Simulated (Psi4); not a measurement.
# SiCNCl2F (SMILES N#C[Si](F)(Cl)Cl) at SCAN/def2-SVP

What is the vertical singlet–triplet gap of SiCNCl2F at SCAN/def2-SVP? 

Program for the calculation: Psi4 1.11.

4 further runs of the same task are left out: 4 set aside as unsound or not needed. Runs told in other sessions of the task aren't counted.

## 1. The molecule

SiCNCl2F: 6 atoms, total charge 0, spin state singlet. SMILES: `N#C[Si](F)(Cl)Cl`. The shape is that of a PBE0-D4/def2-TZVP optimisation.

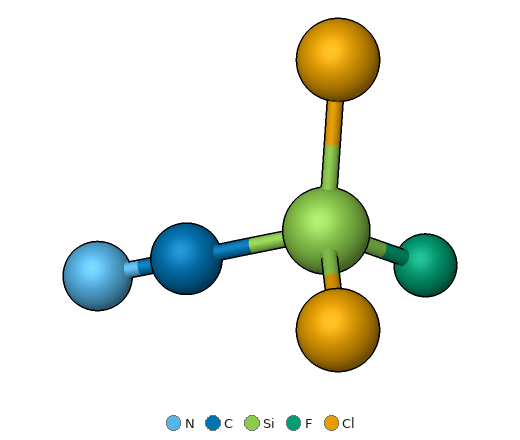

The structure, seen from a chosen angle (nitrogen blue, carbon blue, silicon green, fluorine teal, chlorine amber).

## 2. A single-point energy at SCAN/def2-SVP

calc.dat reads:

```
memory 1600 mb

molecule {
  0 1
  N      1.752600    -1.361000     1.114200
  C      0.923100    -0.763300     0.585900
  Si    -0.381900     0.210300    -0.249400
  F     -1.471500    -0.801900    -0.758800
  Cl     0.422900     1.177100    -1.812500
  Cl    -1.203100     1.474700     1.074300
  units angstrom
  symmetry c1
}

set {
  basis def2-SVP
  puream true
  scf_type pk
  dft_radial_points 50
  dft_spherical_points 194
}

energy("scan")
print_variables()
```

Launch:

```sh
$ psi4 -n 1 calc.dat calc.out
```

calc.out:

```text
Psi4 1.11 release

   => Loading Basis Set <=

    Name: DEF2-SVP
    Role: ORBITAL
    Keyword: BASIS

         ---------------------------------------------------------
                                   SCF
                              RKS Reference
                        1 Threads,   1525 MiB Core
         ---------------------------------------------------------

  ==> Geometry <==

    Molecular point group: c1
    Full point group: C1

    Geometry (in Angstrom), charge = 0, multiplicity = 1:

       Center              X                  Y                   Z               Mass
    ------------   -----------------  -----------------  -----------------  -----------------
         N            1.964642225736    -1.746970121470     1.286149935892    14.003074004430
         C            1.135142225736    -1.149270121470     0.757849935892    12.000000000000
         SI          -0.169857774264    -0.175670121470    -0.077450064108    27.976926534650
         F           -1.259457774264    -1.187870121470    -0.586850064108    18.998403162730
         CL           0.634942225736     0.791129878530    -1.640550064108    34.968852682000
         CL          -0.991057774264     1.088729878530     1.246249935892    34.968852682000

  Running in c1 symmetry.

  Rotational constants: A =      0.06070  B =      0.05809  C =      0.04220 [cm^-1]
  Rotational constants: A =   1819.63643  B =   1741.47585  C =   1265.24251 [MHz]
  Nuclear repulsion =  414.637220120483050

  Charge       = 0
  Multiplicity = 1
  Electrons    = 70
  Nalpha       = 35
  Nbeta        = 35

  ==> Algorithm <==

  SCF Algorithm Type is PK.
  DIIS enabled.
  MOM disabled.
  Fractional occupation disabled.
  Guess Type is SAD.
  Energy threshold   = 1.00e-06
  Density threshold  = 1.00e-06
  Integral threshold = 1.00e-12

  ==> Primary Basis <==

  Basis Set: DEF2-SVP
    Blend: DEF2-SVP
    Number of shells: 42
    Number of basis functions: 96
    Number of Cartesian functions: 102
    Spherical Harmonics?: true
    Max angular momentum: 2

  ==> DFT Potential <==

   => LibXC <=

    Version 7.1.2

   => Composite Functional: SCAN <=

    Deriv               =              1
    GGA                 =           TRUE
    Meta                =           TRUE

    Exchange Hybrid     =          FALSE
    MP2 Hybrid          =          FALSE

   => Exchange Functionals <=

    1.0000   XC_MGGA_X_SCAN

   => Correlation Functionals <=

    1.0000   XC_MGGA_C_SCAN

   => LibXC Density Thresholds  <==

    XC_MGGA_C_SCAN:  1.00E-15
    XC_MGGA_X_SCAN:  1.00E-15

   => Molecular Quadrature <=

    Radial Scheme          =       TREUTLER
    Pruning Scheme         =           NONE
    Nuclear Scheme         =       TREUTLER

    Blocking Scheme        =         OCTREE
    BS radius alpha        =              1
    Pruning alpha          =              1
    Radial Points          =             50
    Spherical Points       =            194
    Total Points           =          55537
    Total Blocks           =            503
    Max Points             =            256
    Max Functions          =             92
    Weights Tolerance      =       1.00E-15

  ==> Integral Setup <==

  Using in-core PK algorithm.
   Calculation information:
      Number of atoms:                   6
      Number of AO shells:              42
      Number of primitives:             90
      Number of atomic orbitals:       102
      Number of basis functions:        96

      Integral cutoff                 1.00e-12
      Number of threads:                 1

  Performing in-core PK
  Using 21682992 doubles for integral storage.
  We computed 313722 shell quartets total.
  Whereas there are 408156 unique shell quartets.

  ==> DiskJK: Disk-Based J/K Matrices <==

    J tasked:                  Yes
    K tasked:                   No
    wK tasked:                  No
    Memory [MiB]:              865
    Schwarz Cutoff:          1E-12

  Cached 100.0% of DFT collocation blocks in 0.272 [GiB].

  Minimum eigenvalue in the overlap matrix is 3.9117973543E-03.
  Reciprocal condition number of the overlap matrix is 9.8750179720E-04.
    Using symmetric orthogonalization.

  ==> Pre-Iterations <==

  SCF Guess: Superposition of Atomic Densities via on-the-fly atomic UHF (no occupation information).

   -------------------------
    Irrep   Nso     Nmo
   -------------------------
     A         96      96
   -------------------------
    Total      96      96
   -------------------------

  ==> Iterations <==

                        Total Energy        Delta E     RMS |[F,P]|

   @RKS iter SAD: -1401.95880928739984   -1.40196e+03   0.00000e+00
   @RKS iter   1: -1402.06289721148664   -1.04088e-01   6.40064e-03 ADIIS/DIIS
   @RKS iter   2: -1401.69044630502776    3.72451e-01   1.08770e-02 ADIIS/DIIS
   @RKS iter   3: -1402.15726651489604   -4.66820e-01   4.30315e-03 ADIIS/DIIS
   @RKS iter   4: -1402.23786648655914   -8.06000e-02   9.93369e-04 ADIIS/DIIS
   @RKS iter   5: -1402.24079340322169   -2.92692e-03   3.97292e-04 ADIIS/DIIS
   @RKS iter   6: -1402.24131828756367   -5.24884e-04   1.03310e-04 ADIIS/DIIS
   @RKS iter   7: -1402.24136167749634   -4.33899e-05   2.94988e-05 DIIS
   @RKS iter   8: -1402.24136551906713   -3.84157e-06   5.01867e-06 DIIS
   @RKS iter   9: -1402.24136561203431   -9.29672e-08   1.69919e-06 DIIS
   @RKS iter  10: -1402.24136562740159   -1.53673e-08   2.80493e-07 DIIS
  Energy and wave function converged.

  ==> Post-Iterations <==

   Electrons on quadrature grid:
      Ntotal   =   69.9999752038 ; deviation = -2.480e-05

    Orbital Energies [Eh]
    ---------------------

    Doubly Occupied:

       1A   -101.298499     2A   -101.298441     3A    -65.901172
       4A    -24.562617     5A    -14.198463     6A    -10.112795
       7A     -9.393809     8A     -9.393782     9A     -7.141107
      10A     -7.141089    11A     -7.136544    12A     -7.136526
      13A     -7.136499    14A     -7.136484    15A     -5.375514
      16A     -3.718184    17A     -3.718000    18A     -3.716248
      19A     -1.184633    20A     -0.895542    21A     -0.855118
      22A     -0.830681    23A     -0.594213    24A     -0.508541
      25A     -0.471812    26A     -0.466353    27A     -0.424978
      28A     -0.411011    29A     -0.368417    30A     -0.366091
      31A     -0.362405    32A     -0.349789    33A     -0.341051
      34A     -0.339701    35A     -0.333202

    Virtual:

      36A     -0.076211    37A     -0.070904    38A     -0.012977
      39A      0.054791    40A      0.079731    41A      0.100540
      42A      0.110486    43A      0.217410    44A      0.266407
      45A      0.347955    46A      0.373079    47A      0.381623
      48A      0.464467    49A      0.475076    50A      0.521931
      51A      0.533559    52A      0.550444    53A      0.589701
      54A      0.610517    55A      0.639789    56A      0.658654
      57A      0.683106    58A      0.700474    59A      0.709840
      60A      0.713603    61A      0.715503    62A      0.747437
      63A      0.789687    64A      0.795267    65A      0.835948
      66A      0.872674    67A      0.874125    68A      0.920706
      69A      0.940797    70A      0.947788    71A      0.970903
      72A      0.985482    73A      1.010297    74A      1.052169
      75A      1.181180    76A      1.246933    77A      1.273383
      78A      1.324101    79A      1.383095    80A      1.454284
      81A      1.599497    82A      1.600900    83A      1.652307
      84A      1.685258    85A      1.748755    86A      2.251521
      87A      2.251871    88A      2.665918    89A      2.876853
      90A      2.889765    91A      3.023156    92A      3.024778
      93A      3.117661    94A      3.137693    95A      3.342811
      96A      3.547067

    Final Occupation by Irrep:
              A
    DOCC [    35 ]
    NA   [    35 ]
    NB   [    35 ]

  @RKS Final Energy: -1402.24136562740159

   => Energetics <=

    Nuclear Repulsion Energy =            414.6372201204830503
    One-Electron Energy =               -2760.6604974443621359
    Two-Electron Energy =                1044.0919676347989480
    DFT Exchange-Correlation Energy =    -100.3100559383214403
    Empirical Dispersion Energy =           0.0000000000000000
    VV10 Nonlocal Energy =                  0.0000000000000000
    Total Energy =                      -1402.2413656274015921

Computation Completed

Properties will be evaluated at   0.000000,   0.000000,   0.000000 [a0]

Properties computed using the SCF density matrix

 Multipole Moments:

 ------------------------------------------------------------------------------------
     Multipole            Electronic (a.u.)      Nuclear  (a.u.)        Total (a.u.)
 ------------------------------------------------------------------------------------

 L = 1.  Multiply by 2.5417464519 to convert [e a0] to [Debye]
 Dipole X            :         -1.9837365            1.5047054           -0.4790311
 Dipole Y            :          1.2036943           -0.5990592            0.6046351
 Dipole Z            :         -1.2407848            0.9091388           -0.3316460
 Magnitude           :                                                    0.8396687

 ------------------------------------------------------------------------------------

	total time  =          6 seconds =       0.10 minutes

  Variable Map:
  ----------------------------------------------------------------------------
  "CURRENT ENERGY"              =>   -1402.241365627402
  "CURRENT REFERENCE ENERGY"    =>   -1402.241365627402
  "DD SOLVATION ENERGY"         =>       0.000000000000
  "DFT FUNCTIONAL TOTAL ENERGY" =>   -1402.241365627402
  "DFT TOTAL ENERGY"            =>   -1402.241365627402
  "DFT VV10 ENERGY"             =>       0.000000000000
  "DFT XC ENERGY"               =>    -100.310055938321
  "GRID ELECTRONS ALPHA"        =>      34.999987601908
  "GRID ELECTRONS BETA"         =>      34.999987601908
  "GRID ELECTRONS TOTAL"        =>      69.999975203815
  "NUCLEAR REPULSION ENERGY"    =>     414.637220120483
  "ONE-ELECTRON ENERGY"         =>   -2760.660497444362
  "PCM POLARIZATION ENERGY"     =>       0.000000000000
  "PE ENERGY"                   =>       0.000000000000
  "SCF ITERATION ENERGY"        =>   -1402.241365627402
  "SCF ITERATIONS"              =>      10.000000000000
  "SCF TOTAL ENERGY"            =>   -1402.241365627402
  "TWO-ELECTRON ENERGY"         =>    1044.091967634799
  "XC GRID RADIAL POINTS"       =>      50.000000000000
  "XC GRID SPHERICAL POINTS"    =>     194.000000000000
  "XC GRID TOTAL POINTS"        =>   55537.000000000000

  Array Variable Map:
  ----------------------------------------------------------------------------
  "CURRENT DIPOLE"              =>      -0.479031104391 ... -0.331646039669 1 by 3
  "SCF DIPOLE"                  =>      -0.479031104391 ... -0.331646039669 1 by 3
  "SCF TOTAL ENERGIES"          =>   -1401.958809287400 ... -1402.241365627402 1 by 11

    Psi4 run time: 0:00:05.74
```

Run time: 7.2 s. Hardware: 1 thread of Intel Xeon Platinum 8259CL at 2.50GHz (Skylake/Cascade Lake), shared host; peak memory 0.64 GiB.

(Continued in part 2 of 2.)
